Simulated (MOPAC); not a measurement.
## C$_{2}$H$_{7}$NSi$_{2}$: single-point calculation

- system: C$_{2}$H$_{7}$NSi$_{2}$
- method: PM6-D3H4, closed shell, dispersion D3H4, COSMO solvent dmso (MOPAC 23.2.5)

The geometry: force field.

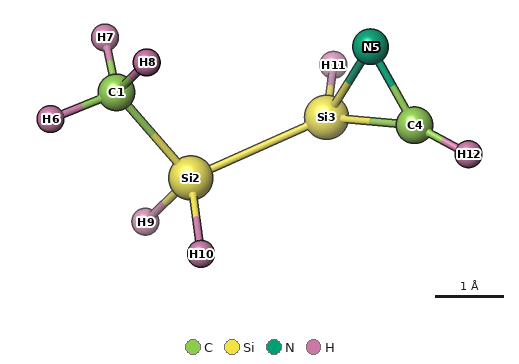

The structure as given in the input (ball-and-stick view, seen at a tilt; atoms are numbered from 1 in the order of the input). Bond lengths as drawn: C–H 1.05 to 1.15 Å, C–N 1.34 Å, C–Si 1.76 to 1.80 Å, H–Si 1.47 to 1.50 Å, N–Si 1.80 Å and Si–Si 2.27 Å.

**Input (run.py)**
```python
from ase.calculators.mopac import MOPAC
from ase.io import read

atoms = read("mol.xyz")
mopac = MOPAC(label="job", method="PM6-D3H4", task="1SCF GRADIENTS DISP EPS=46.8 THREADS=1 AUX(PRECISION=6)")
atoms.calc = mopac
e = atoms.get_potential_energy()
print("energy / eV: %.6f" % e)
print("dipole (e A):", atoms.get_dipole_moment().round(4))
homo, lumo = mopac.get_homo_lumo_levels()
print(f"HOMO {homo:.3f} eV, LUMO {lumo:.3f} eV, gap {lumo - homo:.3f} eV")
```

**File mol.xyz**
```
12

C     -1.426600    -0.214200     1.244800
Si     0.357000    -0.144800     1.054100
Si     0.940300    -0.491900    -1.110900
C      1.245600     0.915800    -2.115000
N     -0.028200     0.522000    -2.237000
H     -1.769600     0.008100     2.273400
H     -1.868000    -1.127600     0.921900
H     -1.909600     0.631400     0.626000
H      0.962200    -1.170900     1.973600
H      0.899600     1.159600     1.569200
H      0.897600    -1.869000    -1.637300
H      1.776700     1.726300    -2.528600
```

Hardware: 1 thread of Arm Neoverse N1, 60 GiB of memory available, shared host.

Launch command:
```bash
export ASE_MOPAC_COMMAND="mopac PREFIX.mop > /dev/null 2>&1"
python run.py
```

**Log**
```
energy / eV: 2.749508
dipole (e A): [ 0.4757 -0.2559  0.6111]
HOMO -8.848 eV, LUMO -0.847 eV, gap 8.001 eV
```

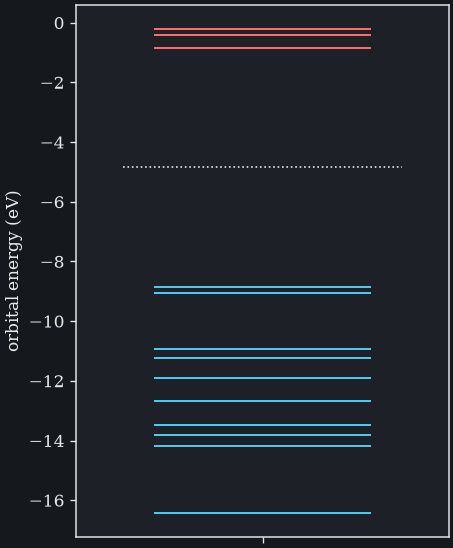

Orbital energies near the frontier; the dotted line parts filled from empty levels, and levels within 0.02 eV of each other stand side by side. Highest filled −8.85 eV, lowest empty −0.85 eV, 8.00 eV apart.

**Key numbers**

```tsv
quantity	value
outcome	converged
total energy	−24.377374 hartree
dispersion energy	−0.001342 hartree
heat of formation	63.41 kcal/mol
basis functions	37
largest force	3.489 eV/Å
HOMO	−8.85 eV
LUMO	−0.85 eV
dipole moment	3.92 D
wall time	0.99 s
peak memory	0.12 GiB
```

**Notes**

MOPAC's energies along a path are heats of formation.
